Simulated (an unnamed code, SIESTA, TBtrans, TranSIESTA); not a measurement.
# Green-function transport: 1 layer of Ag in Li(110), on the host's in-plane sites, part 2 of 3

Aim: how much does the transmission of 1 layer of Ag in Li(110), on the host's in-plane sites hang on the level of theory, and what does each level cost? The current runs along the third cell vector; the first and last atoms are layers of the leads.

SIESTA 5.4.2, TranSIESTA 5.4.2, TBtrans 5.4.2 and the unnamed code; PBE, numerical atomic orbitals (DZP), PseudoDojo norm-conserving files converted to PSML; other levels are named step by step (the session's first sound run).

So far. Step 2 (Bulk run of the lead): SIESTA lists orbital radii in bohr. The longest on the lead's atoms, 8.99 bohr, is 4.76 Å, so two such orbitals overlap up to 9.51 Å; the nearest atoms of layers two apart are 12.28 Å apart. The projectors of the pseudopotentials let the Hamiltonian reach a little farther than the overlap. Step 3 (The junction at zero bias, case PBE, DZP): The open region is not held to a fixed charge; it ends 3.5e-4 electron under neutrality, which is small.

## 4. T(E) at 0 V, case PBE, DZP

This step: PBE, numerical atomic orbitals (DZP), PseudoDojo norm-conserving files converted to PSML; open system by non-equilibrium Green functions (TBtrans 5.4.2).

With the Hamiltonian fixed, the transmission follows on an energy grid along the real axis; no further self-consistency is needed.

The input, TBT.fdf:

```
TS.Voltage 0 eV
%block TBT.k
  14 0 0 0.0
  0 18 0 0.0
  0 0 1 0.0
%endblock TBT.k
%block TBT.Contour.line
  from -1.02 eV to 1.02 eV
  delta 0.04 eV
  method mid-rule
%endblock TBT.Contour.line
TBT.T.Bulk true
TBT.DOS.Gf true
TBT.T.Eig 0
TBT.Elecs.Eta 0.0001 eV
%include DEV.fdf
```

The run is started by

```console
$ OMP_NUM_THREADS=1 mpirun -n 4 tbtrans TBT.fdf > dzp.tbt0.out
```

Numbers of over 12 decimals in the logs are rounded to 6 here.

Log:

```text
[set-up: chosen lines alone; mixer, timer, moment and ruler lines and repeats of a warning are left out throughout]
                           *  WELCOME TO TBtrans  *
reinit: Reading from file TBT.fdf
reinit: System Label: DEV
tbt: Number of transport k-points = 128
tbt: Electronic temperature (reference)             =  300.0000 K
tbt: No applied bias
tbt:           >> Electrodes <<
tbt: >> Left
tbt:   Chemical shift                               =    0.000000 eV
tbt:   Electronic temperature                       =  300.000000 K
tbt:   Electrode self-energy imaginary Eta          =  0.1000E-03 eV
tbt: >> Right
tbt:   Chemical shift                               =    0.000000 eV
tbt:   Electronic temperature                       =  300.000000 K
tbt:   Electrode self-energy imaginary Eta          =  0.1000E-03 eV
ts:              >> TBtrans contour <<
 Left principal cell is perfect!
 Right principal cell is perfect!
Region (6): [A]-device
  [ 5 -- 10 ]
  [ 1 -- 4 ]
  [ 5 -- 8 ]
  [ 11 -- 14 ]
  [ 8 -- 10 ]
Region (2): [TRI] device region
tbt: Estimated file size of DEV.TBT.nc: 2.498 MB
[...]
Currents (ensure entire Fermi function window):
Left -> Right, V [V] / I [A]:  0.00000     V /  0.00000     A
Left -> Right, V [V] / P [W]:  0.00000     V /  0.00000     W
```

Hardware: 4 MPI ranks of Arm Neoverse V1, shared host.

Numbers from this step:

```yaml
transmission_at_the_fermi_level: 0.7010
open_channels_of_the_lead: 0.8606
conductance: 0.6991 G₀
conductance_per_area: 6.47e14 S/m²
thermopower: -3.065 μV/K
```

One spin. Table of transmission by energy, zero at the Fermi level:

```tsv
energy (eV)	transmission
-1.000	0.411
-0.880	0.445
-0.760	0.479
-0.640	0.509
-0.520	0.530
-0.400	0.561
-0.280	0.604
-0.160	0.646
-0.040	0.688
0.000	0.701
0.040	0.711
0.160	0.734
0.280	0.745
0.400	0.764
0.520	0.743
0.640	0.708
0.760	0.705
0.880	0.679
1.000	0.638
```

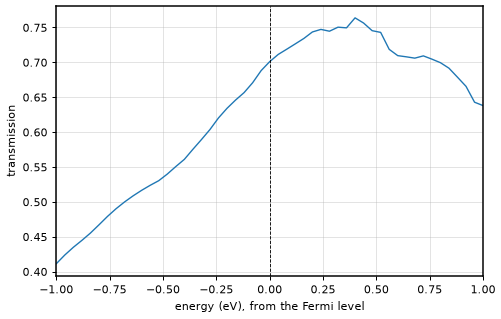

Transmission, plotted against energy.

At the mean Fermi level; k in fractions of b1, b2. Transmission by k, the first 40 of 128 rows:

```tsv
k1	k2	weight	t
-0.4286	1.04e-17	0.007937	0.9563
-0.3571	1.01e-18	0.007937	0.9301
-0.2857	-5.74e-18	0.007937	0.9015
-0.2143	5.19e-18	0.007937	0.8866
-0.1429	-2.87e-18	0.007937	0.9026
-0.07143	-1.43e-18	0.007937	0.9322
0	0	0.003968	0.9452
0.5	-1.98e-17	0.003968	1.393
-0.4286	0.05556	0.007937	0.9508
-0.3571	0.05556	0.007937	0.9287
-0.2857	0.05556	0.007937	0.9034
-0.2143	0.05556	0.007937	0.8802
-0.1429	0.05556	0.007937	0.8805
-0.07143	0.05556	0.007937	0.9065
0	0.05556	0.007937	0.9321
0.07143	0.05556	0.007937	0.9357
0.1429	0.05556	0.007937	0.9143
0.2143	0.05556	0.007937	0.887
0.2857	0.05556	0.007937	0.8867
0.3571	0.05556	0.007937	0.9125
0.4286	0.05556	0.007937	0.9388
0.5	0.05556	0.007937	0.9482
-0.4286	0.1111	0.007937	9.77e-9
-0.3571	0.1111	0.007937	0.9026
-0.2857	0.1111	0.007937	0.8829
-0.2143	0.1111	0.007937	0.8627
-0.1429	0.1111	0.007937	0.8512
-0.07143	0.1111	0.007937	0.8662
0	0.1111	0.007937	0.8963
0.07143	0.1111	0.007937	0.9156
0.1429	0.1111	0.007937	0.9108
0.2143	0.1111	0.007937	0.886
0.2857	0.1111	0.007937	0.8741
0.3571	0.1111	0.007937	0.8874
0.4286	0.1111	0.007937	0.9077
0.5	0.1111	0.007937	0.919
-0.4286	0.1667	0.007937	0.6101
-0.3571	0.1667	0.007937	0.7771
-0.2857	0.1667	0.007937	0.8308
-0.2143	0.1667	0.007937	0.8203
```

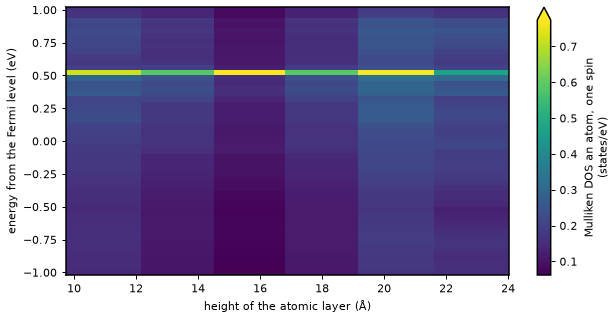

Mulliken DOS an atom, one spin over height of the atomic layer and energy from the Fermi level.

One spin. The open channels of the lead by energy, zero at the Fermi level:

```tsv
energy (eV)	open channels of the lead
-1.000	0.638
-0.800	0.678
-0.600	0.686
-0.400	0.726
-0.200	0.813
0.000	0.861
0.200	0.892
0.400	0.908
0.600	0.845
0.800	0.845
1.000	0.750
```

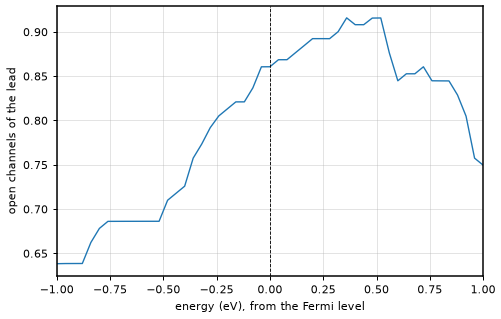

Open channels of the lead against energy.

The density of states, device has structure finer than the step of the table below, so its rows give means over 0.2 eV, whole bins alone (the curve runs from -1 to 1 eV). Peaks (eV: height): 0.52: 4.30.

One spin; device region. The density of states, device by energy, zero at the Fermi level; means over each step:

```tsv
energy (eV)	density of states, device (states/eV)
-0.8	0.785
-0.6	0.764
-0.4	0.810
-0.2	0.935
0.0	1.05
0.2	1.15
0.4	1.51
0.6	1.56
0.8	1.11
```

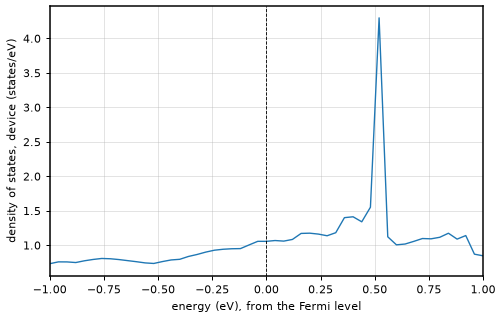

Density of states, device against energy.

The conductance is 0.699 G0. By hand: With G0 = 2e²/h = 77.48 µS, G = 0.699 × 77.48 µS = 54.2 µS, a resistance of 18.5 kΩ a cell. Mott's formula S = −(π²k²T/3e) d ln T/dE has the factor 7.33 µV/K × eV at 300 K; T(−0.05 eV) = 0.6839 and T(+0.05 eV) = 0.7133 give a slope of 0.421 per eV and S ≈ -3.08 µV/K, against -3.06 from the full integral. Per area that is a resistance of 0.00154 Ω µm², or 0.290 fΩ m² once the contact resistance of the lead's 0.8607 channels (thermal mean) is taken off.

## 5. The same cell by plane waves

This step: PBE, plane waves with PAW; transmission by layers (unnamed code).

Plane waves have no basis tied to the atoms, so this run checks the orbital bases from outside. It uses PAW potentials and a periodic cell whose end atoms stand for the leads. Level: PBE, plane waves with PAW; transmission by layers.

The input, input.yaml:

```yaml
crystal:
  lattice:
    - [3.44, 0.0, 0.0]
    - [1.72, 2.4324473273, 0.0]
    - [0.0, 0.0, 33.7572308567]
  atoms:
    - { symbol: Li, position: [0.0, 0.0, 0.0360285377] }
    - { symbol: Li, position: [0.5, 0.0, 0.108085613] }
    - { symbol: Li, position: [0.0, 0.0, 0.1801426884] }
    - { symbol: Li, position: [0.5, 0.0, 0.2521997637] }
    - { symbol: Li, position: [0.0, 0.0, 0.3242568391] }
    - { symbol: Li, position: [0.5, 0.0, 0.3963139144] }
    - { symbol: Ag, position: [0.0, 0.0, 0.4639714623] }
    - { symbol: Li, position: [0.5, 0.0, 0.5316290103] }
    - { symbol: Li, position: [0.0, 0.0, 0.6036860856] }
    - { symbol: Li, position: [0.5, 0.0, 0.6757431609] }
    - { symbol: Li, position: [0.0, 0.0, 0.7478002363] }
    - { symbol: Li, position: [0.5, 0.0, 0.8198573116] }
    - { symbol: Li, position: [0.0, 0.0, 0.891914387] }
    - { symbol: Li, position: [0.5, 0.0, 0.9639714623] }
kpoints:
  mp_grid: { grid: [8, 10, 1] }
hamiltonian:
  xc: pbe
scf:
  occupations: { method: fermi_dirac, width: 0.05 }
output:
  transmission: { leads: [[0, 2]], e_range: [-1.0, 1.0], de: 0.04, kmesh: [14, 18] }
  write_potential: true
  write_density: true
  volumetric_format: npy
```

The run is started by

```console
$ dft run input.yaml --threads 4 --pin off --max-ram 14336MiB --backend cpu --events-out ev --progress --plain --runs-dir out
```

Log:

```text
Warning: crystal.symmetry: narrowed to the stabiliser of the k-point mesh — unitary ops 8 → 4; excluded 4 operations that carry a point of the 8×10×1 mesh (shift [0, 0, 0]) off the mesh (the run samples exactly the mesh kpoints.mp_grid names, as under crystal.symmetry.detect: false, and its converged state has the mesh's symmetry, not the crystal's; ε∞, the Born charges and the force constants of a linear response (`dielectric:` by the response, `phonons.method: dfpt`) are averaged over those of the crystal's operations that the state keeps within a tolerance, where `mesh_tensors`, `unaveraged_element` or `gamma_mean_max_change_ev_ang2` stands beside them; [rest of the remark cut]
Engine: dft, aarch64-unknown-linux-gnu
Pseudopotentials: kind: paw
Pseudopotential: Li, paw, valence charge 3, recommended cutoff 420 eV (normal), Li.paw
Pseudopotential: Ag, paw, valence charge 19, recommended cutoff 420 eV (normal), Ag.paw
Functional definition: PBE
  parameter kappa = 0.804
  parameter beta = 0.066725
  exchange = pbe_x(kappa = kappa, mu = beta*pi^2/3)
  correlation = pbe_c(beta = beta)
Crystal: 14 atoms, lattice volume = 282.468 Å³
Basis set: ecut = 420 eV, 5449 PW (Γ)
Bands: 43, of which v1, the nominal top of the filled ones, is band 29 counted from 1 (28 counted from 0)
Symmetry: 4 space group operations
k-points: 42 of 80
Non-local potential: Li, projectors of the file, l = 0: 3, l = 1: 2, l = 2: 1
Non-local potential: Ag, projectors of the file, l = 0: 3, l = 1: 2, l = 2: 2, l = 3: 1
PAW form: soft (Blöchl's): semilocal exchange-correlation on the pseudo side does not see the compensation charge
PAW one-centre angular grid: Li, 110 points (default); XC on 64 Gauss nodes
PAW one-centre angular grid: Ag, 590 points (default); XC on 64 Gauss nodes
Initial density: superposition of atomic densities (neutral atoms: chi_scale 0, normalization atom), corrected by the library's trained network
Initial wavefunctions: pseudopotential atomic-orbital guess
Functional: x = pbe(κ = 0.804, μ = 0.219515), c = pbe(β = 0.066725)
SCF iter   1: F=—  HF=-10251.777817 eV  |F-HF|=—  |Δ(HF+E_count)|=         —  Δρ=4.97e-4  dr2=9.97e-3  ethr=1.77e-3  ⟨swp⟩=10.4  Hψ=9497  notcnv=0  defer=43
preconditioner: auto → Kerker (q_TF=auto, 2.096 Å⁻¹)  [metal: Δε(μ)=0.009 eV  Ē_g=5.487 eV  σ=0.050 eV  W_gap=0.04  n_scr=22 (ndim 8)  ℏωp=10.8 eV  f_vac=0.000  D(μ)=7.05/eV (n_scr^D=22)]
SCF iter   2: F=—  HF=-10251.778486 eV  |F-HF|=—  |Δ(HF+E_count)|=   6.68e-4  Δρ=3.15e-4  dr2=4.04e-3  ethr=1.72e-5  ⟨swp⟩=1.9  Hψ=2375  notcnv=0  defer=84
SCF iter   3: F=—  HF=-10251.778448 eV  |F-HF|=—  |Δ(HF+E_count)|=   3.78e-5  Δρ=2.76e-4  dr2=4.11e-4  ethr=6.97e-6  ⟨swp⟩=1.3  Hψ=1657  notcnv=0  defer=84
SCF iter   4: F=—  HF=-10251.778404 eV  |F-HF|=—  |Δ(HF+E_count)|=   4.40e-5  Δρ=9.49e-5  dr2=8.64e-5  ethr=7.08e-7  ⟨swp⟩=1.7  Hψ=1701  notcnv=0  defer=84
SCF iter   5: F=—  HF=-10251.778363 eV  |F-HF|=—  |Δ(HF+E_count)|=   4.06e-5  Δρ=4.99e-5  dr2=1.07e-5  ethr=1.49e-7  ⟨swp⟩=2.0  Hψ=1868  notcnv=0  defer=84
SCF iter   6: F=—  HF=-10251.778362 eV  |F-HF|=—  |Δ(HF+E_count)|=   1.46e-6  Δρ=1.00e-5  dr2=5.30e-7  ethr=1.85e-8  ⟨swp⟩=2.0  Hψ=1879  notcnv=0  defer=84
SCF iter   7: F=-10251.778362 eV  HF=-10251.778362 eV  |F-HF|=4.32e-8  |Δ(HF+E_count)|=   5.08e-8  Δρ=3.38e-6  dr2=5.24e-8  ethr=1.72e-10  ⟨swp⟩=11.4  Hψ=6351  notcnv=0
SCF 1 converged in 7 iterations: F = -10251.778362 eV  dr2 = 5.24e-8
  greatest PAW one-centre occupation: 1.000 electrons in one spin orbital (limit 2), on the Ag atom at site 6 (counted from 0), in its partial waves of l = 0
transmission: 542 of 5376 steps passed
transmission: 1080 of 5376 steps passed
[...]
transmission: 5376 of 5376 steps passed
SCF converged after 7 iterations
Free energy (F): -10251.778362 eV
Harris-Foulkes:  -10251.778362 eV  (|F-HF|=4.32e-8)
Internal energy: -10251.722318 eV  (E = F + TS)
E sigma→0 (E₀):  -10251.750340 eV
Entropy (-TS):   -0.056044 eV (-4.003 meV/atom)
Fermi energy:    1.971689 eV
--- Per-component energies (eV) ---
  E_band       = -1674.286911
  E_kinetic    = 801.765797
  E_local      = -19047.826105  (includes V_loc(G=0)·N_el)
  E_nonlocal   = -352.415194
  E_hartree    = 8951.406696
  E_xc         = -315.213025
  E_vxc        = -402.566426  (∫ρ·V_xc dr)
  E_paw        = -4175.182165  (= ΣΔE_a)
  E_vpaw       = -576.088204  (= ΣTr[D̂ρ^β])
  E_aug_tail   = 0.000389  (compensation charges beyond the density's cutoff)
  E_ewald      = 3885.741289
  E_smearing   = -0.056044  (= −TS)
  E_closure    = -0.000000  (closes the sum)
  Σ components = -10251.778362   (vs F -10251.778362, Δ=0.00e0)
--- Band table (eV; the first three rows and the last of 42) ---
  k-point 0: bands = [... 25 lower, -1.3170, -1.2193, -0.8318, -0.7401, -0.1368, -0.0584, 0.7419, 0.8006, ... 10 higher]
  k-point 1: bands = [... 25 lower, -1.1267, -1.0046, -0.6389, -0.5146, 0.0612, 0.1737, 0.9492, 1.0419, ... 10 higher]
  k-point 2: bands = [... 25 lower, -0.5533, -0.4162, -0.0569, 0.0997, 0.6578, 0.8161, 1.5711, 1.7177, ... 10 higher]
  k-point 41: bands = [... 25 lower, 1.9591, 1.9735, 1.9839, 2.0693, 2.0709, 2.0786, 2.0993, 2.1753, ... 10 higher]
--- Transmission ---
  basis      : 69 plane waves across, 42 finite elements along
  points     : 128, standing for a mesh of 14 x 18
  energies   : 51 from -1.000000 to 1.000000 eV about the Fermi level, 0.040000 eV apart; the leads are filled to 0.000000 eV, and channels, transmission and decay are at 0.000000 eV
  crystal 0  : Li2, at the sites [0, 2], period 4.8649 Å, over 31.62 Å; its Hamiltonian steps by up to 5.4 meV
    offset         : up to 0.0000 Å between an atom of the period and one for which it stands
    channels       : 8.611111e-1 a spin
    conductance    : none, the energies end too early or step too widely for 300 K: set another output.transmission.e_range or a lower de, or, where they end at an eighth of basis.ecutwfc, a higher one
    slowest decay  : 0.0997 /Å at (-0.4286, 0.4444)
  junction   : crystal 0 to crystal 0, -0.70 to 28.19 Å
    transmission   : 6.873784e-1 a spin
    conductance    : none, the energies end too early or step too widely for 300 K: set another output.transmission.e_range or a lower de, or, where they end at an eighth of basis.ecutwfc, a higher one
```

Wall time 2.3 min (4 threads); peak memory 0.85 GiB; 8.6 min of CPU time.

This step gave:

```yaml
free_energy: -10251.7784 eV
transmission_at_the_fermi_level: 0.6874
```

One spin. Transmission against energy, zero at the Fermi level:

```tsv
energy (eV)	transmission
-1.000	0.391
-0.800	0.446
-0.600	0.493
-0.400	0.543
-0.200	0.619
0.000	0.687
0.200	0.732
0.400	0.755
0.600	0.707
0.800	0.697
1.000	0.636
```

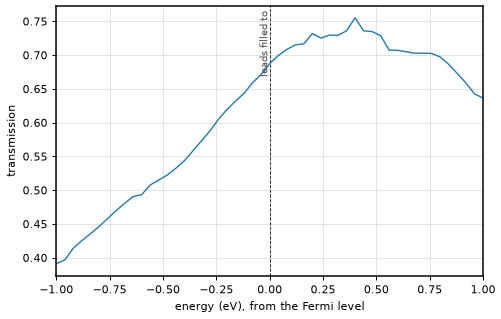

Transmission against energy.

One spin. Table of open channels of the lead by energy, zero at the Fermi level:

```tsv
energy (eV)	open channels of the lead
-1.000	0.607
-0.920	0.639
-0.800	0.663
-0.720	0.687
-0.600	0.679
-0.520	0.687
-0.400	0.734
-0.320	0.774
-0.200	0.813
-0.120	0.821
0.000	0.861
0.120	0.877
0.200	0.893
0.320	0.877
0.400	0.909
0.480	0.893
0.600	0.845
0.720	0.853
0.800	0.845
0.880	0.813
1.000	0.75
```

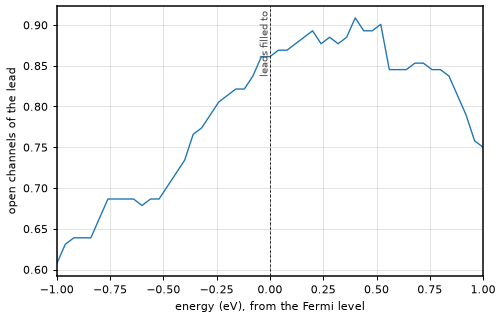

Open channels of the lead against energy.

The transmission at the Fermi level is 0.687.

At the Fermi level the transmission is 0.687.

## 6. Self-consistent junction, 0 V, case basis SZP

This step: PBE, numerical atomic orbitals (SZP), PseudoDojo norm-conserving files converted to PSML; open system by non-equilibrium Green functions (TranSIESTA 5.4.2).

Changed here: basis SZP. A smaller basis is cheaper as a rule and a larger one more complete; the conductance shows what that is worth. The electrode was run again at this level first.

The input, DEV.fdf:

```
SystemLabel DEV
NumberOfAtoms 14
NumberOfSpecies 2
%block ChemicalSpeciesLabel
  1 3 Li
  2 47 Ag
%endblock ChemicalSpeciesLabel
LatticeConstant 1.0 Ang
%block LatticeVectors
  3.440000 0.000000 0.000000
  1.720000 2.432447 0.000000
  0.000000 0.000000 33.757231
%endblock LatticeVectors
AtomicCoordinatesFormat Ang
%block AtomicCoordinatesAndAtomicSpecies
  0.000000 0.000000 1.216224 1
  1.720000 0.000000 3.648671 1
  0.000000 0.000000 6.081118 1
  1.720000 0.000000 8.513566 1
  0.000000 0.000000 10.946013 1
  1.720000 0.000000 13.378460 1
  0.000000 0.000000 15.662392 2
  1.720000 0.000000 17.946323 1
  0.000000 0.000000 20.378771 1
  1.720000 0.000000 22.811218 1
  0.000000 0.000000 25.243665 1
  1.720000 0.000000 27.676113 1
  0.000000 0.000000 30.108560 1
  1.720000 0.000000 32.541007 1
%endblock AtomicCoordinatesAndAtomicSpecies
XC.Functional GGA
XC.Authors PBE
PAO.BasisSize SZP
PAO.EnergyShift 0.01 Ry
PAO.SplitNorm 0.15
Mesh.Cutoff 300 Ry
ElectronicTemperature 300 K
Spin non-polarized
MaxSCFIterations 200
SCF.MustConverge true
SCF.DM.Tolerance 0.002
SCF.H.Tolerance 0.03 eV
TS.SCF.DM.Tolerance 0.0001
TS.SCF.H.Tolerance 2.205e-04 Ry
SCF.Mixer.Method Pulay
SCF.Mixer.Weight 0.05
SCF.Mixer.History 10
WriteMullikenPop 1
PAO.Polarization.NonPerturbative true
%block kgrid.MonkhorstPack
  8 0 0 0.0
  0 10 0 0.0
  0 0 2 0.0
%endblock kgrid.MonkhorstPack
%block TS.Elecs
  Left
  Right
%endblock TS.Elecs
%block TS.Elec.Left
  HS ELEC.TSHS
  DM-init bulk
  chemical-potential Left
  semi-inf-direction -A3
  electrode-position 1
  bulk true
  Eta 0.0001 eV
  Out-of-core true
  tbt.Out-of-core false
%endblock TS.Elec.Left
%block TS.Elec.Right
  HS ELEC.TSHS
  DM-init bulk
  chemical-potential Right
  semi-inf-direction +A3
  electrode-position end -1
  bulk true
  Eta 0.0001 eV
  Out-of-core true
  tbt.Out-of-core false
%endblock TS.Elec.Right
%block TS.ChemPots
  Left
  Right
%endblock TS.ChemPots
%block TS.ChemPot.Left
  mu V/2
  contour.eq
    begin
      C-Left
      T-Left
    end
%endblock TS.ChemPot.Left
%block TS.Contour.C-Left
  part circle
  from -110.0 eV + V/2 to -10 kT + V/2
  points 40
  method g-legendre
%endblock TS.Contour.C-Left
%block TS.Contour.T-Left
  part tail
  from prev to inf
  points 10
  method g-fermi
%endblock TS.Contour.T-Left
%block TS.ChemPot.Right
  mu -V/2
  contour.eq
    begin
      C-Right
      T-Right
    end
%endblock TS.ChemPot.Right
%block TS.Contour.C-Right
  part circle
  from -110.0 eV - V/2 to -10 kT - V/2
  points 40
  method g-legendre
%endblock TS.Contour.C-Right
%block TS.Contour.T-Right
  part tail
  from prev to inf
  points 10
  method g-fermi
%endblock TS.Contour.T-Right
TS.Elecs.Neglect.Principal true
TS.Contours.Eq.Pole 2.5 eV
%block TS.Contours.nEq
  neq
%endblock TS.Contours.nEq
%block TS.Contour.nEq.neq
  part line
  from -|V|/2 - 5 kT to |V|/2 + 5 kT
  delta 0.02 eV
  method mid-rule
%endblock TS.Contour.nEq.neq
Diag.ParallelOverK true
SaveElectrostaticPotential true
DM.UseSaveDM true
SolutionMethod transiesta
TS.Voltage 0 eV
TS.SCF.dQ.Converge false
TS.Contours.nEq.Eta 0.005 eV
```

The run is started by

```console
$ OMP_NUM_THREADS=1 mpirun -n 4 siesta DEV.fdf > szp.scf0.out
```

Log:

```text
[...]
initatomlists: Number of atoms, orbitals, and projectors:     14    78   122
siesta: k-grid: Number of k-points = 93
ts: Voltage                                         =    0.0000 Volts
Attempting to read DM, EDM from TSDE file... Failed...
Attempting to read DM from file... Failed...
InitMesh: MESH = 30 x 30 x 360 = 324000
[...]
iscf     Eharris(eV)        E_KS(eV)     FreeEng(eV)     dDmax    Ef(eV) dHmax(eV)
[...]
ts-scf:   10    -6886.095750    -6886.109353    -6886.109353  0.000132 -6.066188  0.035160
[...]
ts-scf:   12    -6886.100346    -6886.114949    -6886.114949  0.000130 -6.066188  0.005692
ts-q:    33.580    11.578     0.421    11.578     0.422  0.540E-03
ts-scf:   13    -6886.119560    -6886.117225    -6886.117225  0.000018 -6.066188  0.000258
[...]
SCF Convergence by DM+H criterion
max |DM_out - DM_in|         :     0.0000176595
max |H_out - H_in|      (eV) :     0.0002578695
     Q(TS) - Q(dev)          :     0.0005403932
SCF cycle converged after 13 iterations
Total charge                  [Q]  :     58.00054
Excess charge                [dQ]  :  5.40393E-04
siesta:         Total =   -6762.682512
siesta:         Fermi =      -6.066188
Job completed
```

The open region is not held to a fixed charge; it ends 5.4e-4 electron over neutrality, which is small.

(Part 2 of 3 ends here.)

[Logs are printed without paths, hosts, clocks, repeated set-up lines and the standing remarks that a program may print on its own settings, such as how far it seeks lower states.]

[Hosts, paths, dates, database ids (printed as entryN), source tags and the programs' standing remarks are cut or masked in the printed files.]

[The hand estimate by Mott's formula is printed only where it lies within 25 % of the full integral.]
